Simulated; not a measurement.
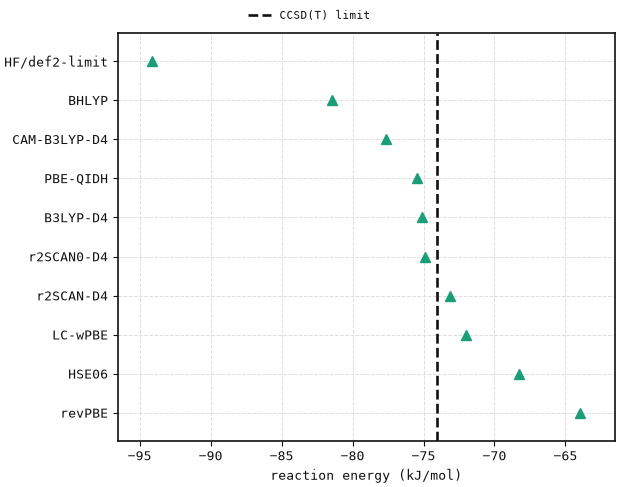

Electronic reaction energy of CH₆FGeN ([NH2][GeH2][CH2]F) + BH₂OF (OBF) → BGeNH₅OF ([NH2][GeH2][O]BF) + CH₃F (CF) (SMILES in brackets) at several levels (functionals in def2-TZVPP unless a basis is named), isolated molecules at PBE0-D4 triple-zeta geometries, minima by their frequencies, no zero-point or thermal terms. The line is frozen-core CCSD(T) at the basis limit (MP2 extrapolated from triple and quadruple zeta, plus CCSD(T) less MP2 in a smaller set). PBE-QIDH holds a correlation term that converges slowly with the basis, so part of the distance to the limit is basis error. No dispersion term is added to BHLYP, PBE-QIDH, LC-wPBE, HSE06 and revPBE.

> What range do the values span, the line included?

From −94.1 kJ/mol (HF/def2-limit) to −64.0 kJ/mol (revPBE).

> What do zero-point energy and temperature add?

Zero-point change 0.2 kJ/mol; at 298.15 K and 1 bar the CCSD(T) limit plus thermal terms gives an enthalpy of reaction of −72.6 and a free energy of −71.8 kJ/mol (harmonic PBE0-D4 modes, ideal gas).

Known limits of this run: no scalar relativity up to krypton; outer-core shells are correlated without core-valence functions, which makes the correlated values less sure; one conformer of each flexible molecule.
